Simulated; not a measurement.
# Electrostatic potential of three layers of germanene

Three layers of germanene between vacuum on both sides (PBE-D4, 12 × 12 k-points in the plane). The curve is the electrostatic potential energy of an electron, averaged over planes parallel to the surface; zero is the Fermi level.

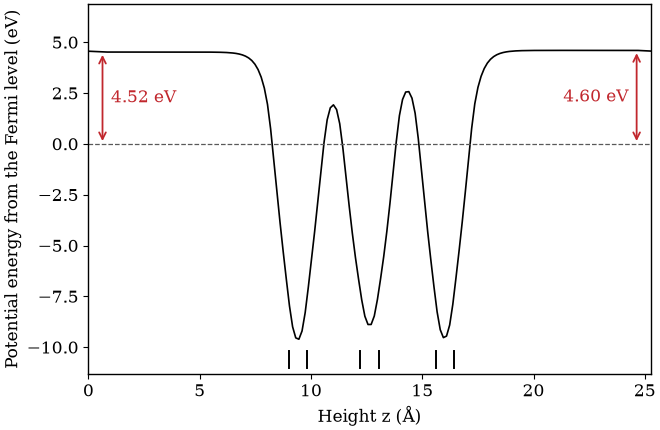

Away from the layers the potential is flat, and its height above the Fermi level is the work function: 4.60 eV on the upper face and 4.52 eV on the lower one. The difference of 0.08 eV is the step that the slab's dipole makes between its two sides. The ticks at the foot mark the six atomic layers, 7.4 Å from the first to the last. Near the atoms the curve depends on how their cores are smoothed; only its flat parts count here.

Values given without a source come from calculations.

The run (SCF, bands and DOS, PBE-D4, Ge, 6 atoms, k-mesh 12×12×1, cutoff 420 eV) took 22 s on 8 threads of Arm Neoverse V1, shared host.
